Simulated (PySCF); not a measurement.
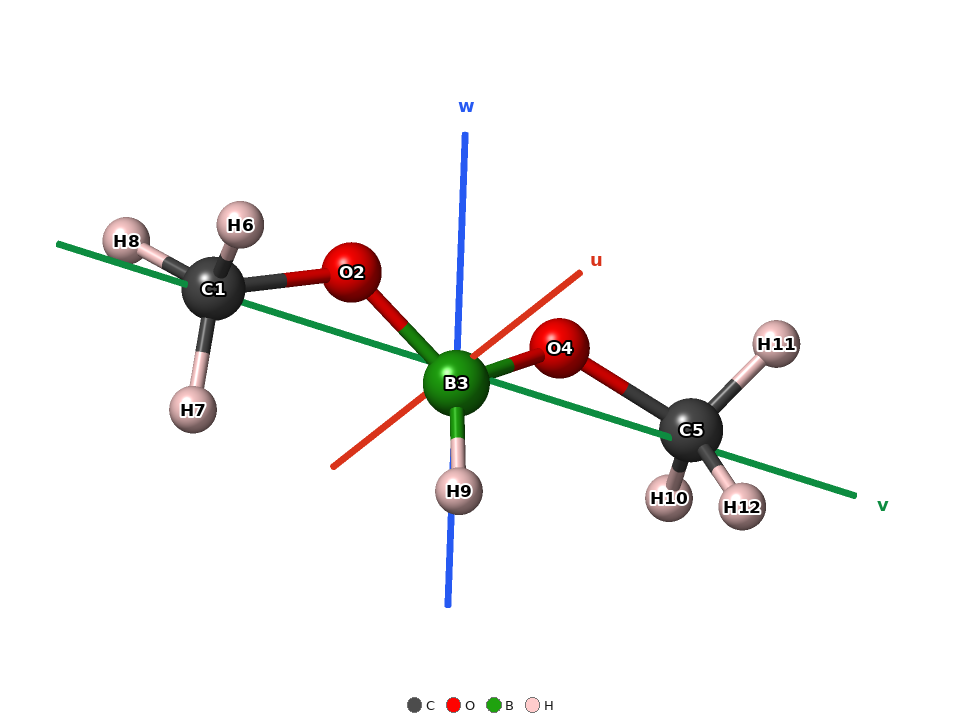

The lines u, v and w are the principal axes of the static dipole polarisability. Geometry: a frame of a GFN2-xTB molecular-dynamics simulation, not a minimum. Computed with PBE0/def2-SVPD (PySCF 2.14.0).

Question. Along which axis is the molecule most polarisable, and along which least?

Answer. Most along v (close to the long direction C1···C5), least along u.

Question. Give the three principal values.

Answer. u 38.9, v 63.3, w 43.4 bohr³; mean 48.5, anisotropy 22.5 bohr³.

Time and hardware: the TDDFT PBE0/def2-SVPD run behind this (12 atoms in its input) took 30 s (wall time) on one thread (processor not recorded).
